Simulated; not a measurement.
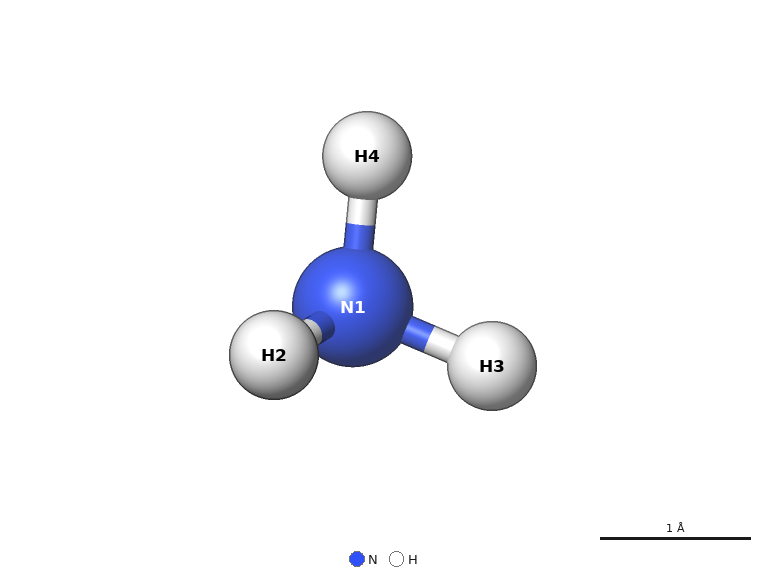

Atoms carry their numbers in the input. Computed geometry: PBE0-D4/def2-TZVP optimisation.

Give the bond lengths.

```json
{"bond": "N1–H2", "length (Å)": "1.013"}
{"bond": "N1–H3", "length (Å)": "1.013"}
{"bond": "N1–H4", "length (Å)": "1.013"}
```

The PBE0-D4/def2-TZVP relaxation behind this (4 atoms in its input) took 1.4 s of wall time on 2 threads of Intel Xeon Platinum 8375C. The host was shared, so the time is rough. The program was a development build.
